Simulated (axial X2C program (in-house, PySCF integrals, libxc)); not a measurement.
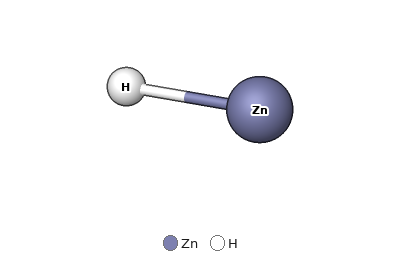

The molecule at the reference distance of 1.602 Å.

**Relativistic diatomic calculation, with input and output: ZnH**

- system: ZnH, single determinant with M_S = 1/2 and |Λ| = 0.
- method: HF, spin-free X2C-1e, Zn dyall-cv3z, H dyall-v3z (cores contracted) (axial X2C program (in-house, PySCF integrals, libxc))

### The input
```
{"zs": [30, 1], "q": 0, "bas": ["dyall-cv3z", "dyall-v3z"], "levels": ["PBE0", "HF", "PBE"], "cc": true, "r0": 1.5, "thr": -2.0, "nmax": 90, "npts": 10, "nst": 2, "ntry": 6}
```

The line is the task of a batch: nuclear charges, charge, bases, the levels to run, a first guess of the distance and further settings. This report covers HF without spin-orbit coupling. The log is that of the reference distance 1.602 Å.

Hardware: 1 CPU thread, shared host.

Launched within a batch (the task file carries these settings):
```bash
python <driver script> task.json out
```

### Log
```
spin-free X2C-1e  HF
basis functions 125  fitting functions 660  grid points 5070
iter        total energy     max residual
   1      -1794.817750541     1.70e-01
   2      -1794.841175120     1.98e-02
   3      -1794.842351480     2.46e-02
   4      -1794.844235525     3.12e-03
   5      -1794.844448598     2.04e-03
   6      -1794.844529653     1.12e-03
   7      -1794.844558783     5.38e-04
   8      -1794.844565745     1.43e-04
   9      -1794.844566177     3.26e-05
  10      -1794.844566205     7.93e-06
  11      -1794.844566207     1.80e-06
converged
one-electron -2524.48184382  Coulomb 790.62125384  exact exchange -70.89366182  xc functional 0.00000000  nuclear repulsion 9.90968560
correlated 13  virtual 179  natural virtual 89  E(MP2) -0.532772786  MP2 remainder -0.028115710
iter   CCSD correlation   residual
   1     -0.444928880   1.50e-01
   2     -0.463031286   6.28e-02
   3     -0.465756898   2.30e-02
   4     -0.465429067   8.32e-03
   5     -0.465589355   3.69e-03
   6     -0.465629618   1.25e-03
   7     -0.465612202   5.37e-04
   8     -0.465616684   1.50e-04
   9     -0.465615783   5.78e-05
  10     -0.465616789   1.62e-05
  11     -0.465616468   5.35e-06
  12     -0.465616446   2.10e-06
  13     -0.465616419   1.02e-06
  14     -0.465616420   4.60e-07
(T) -0.013545133786710626  T1 0.0252  D1 0.0590  max T2 0.061
```

### The points of the curve

| R (Å) | E (hartree) | dipole (D; origin at the first atom, positive when the second is positive) | highest filled (eV) | lowest empty (eV) |
| --- | --- | --- | --- | --- |
| 1.506 | −1794.842024 | −0.49 | −7.62 | 0.75 |
| 1.554 | −1794.843843 | −0.62 | −7.68 | 0.70 |
| 1.602 | −1794.844566 | −0.74 | −7.73 | 0.65 |
| 1.658 | −1794.844301 | −0.88 | −7.80 | 0.60 |
| 1.714 | −1794.843117 | −1.01 | −7.87 | 0.54 |

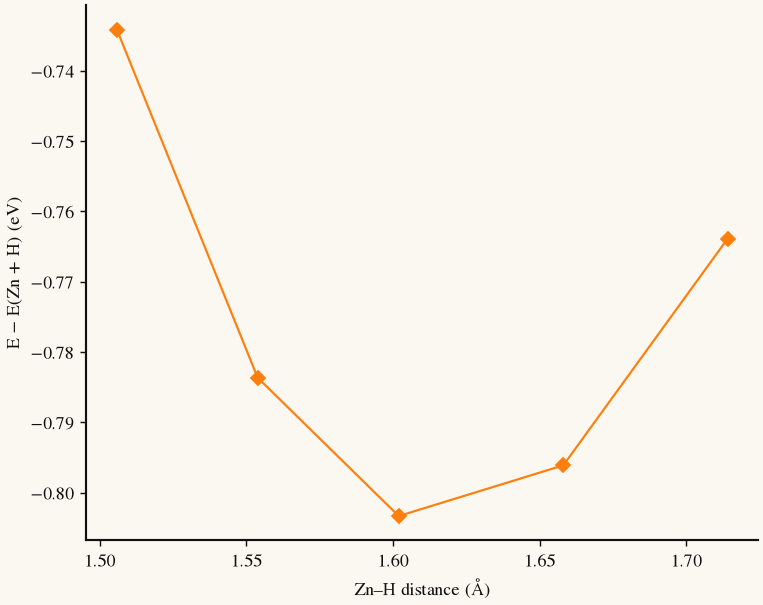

Energy at 5 bond lengths, for one set of occupations held fixed; the line joins the points. A polynomial of degree 3 through 5 points gives rₑ = 1.616 Å, ωₑ = 1631 cm⁻¹ and Bₑ = 6.507 cm⁻¹. The minimum lies 0.80 eV below Zn + H, each computed as one determinant at the same level.

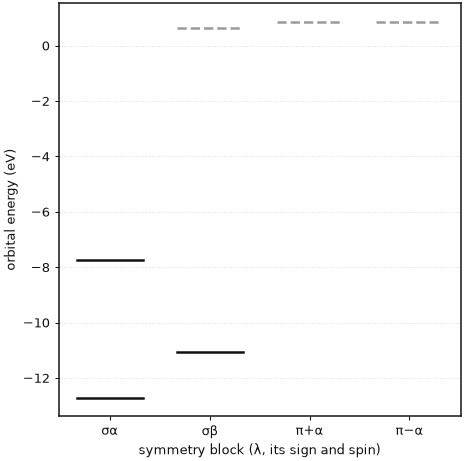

Orbital energies near the frontier at 1.60 Å, filled (solid) and empty (dashed); a label such as π−α means λ = −1 and α spin. The highest filled orbital (σα; 48 % Zn p, 40 % Zn s) lies at −7.73 eV, the lowest empty one (σβ; 49 % Zn p, 43 % Zn s) at 0.65 eV.

### Key numbers

- outcome: converged
- bond length rₑ: 1.616 Å
- ωₑ: 1631 cm⁻¹
- energy at the minimum: −1794.84460 hartree
- depth below the fragments: 0.80 eV
- largest ⟨S²⟩ along the curve: 0.78
- wall time: 1.1 s

### Notes

Hartree–Fock lacks correlation, so it usually binds too weakly. To bear in mind: 5 of the 10 points asked for were kept.
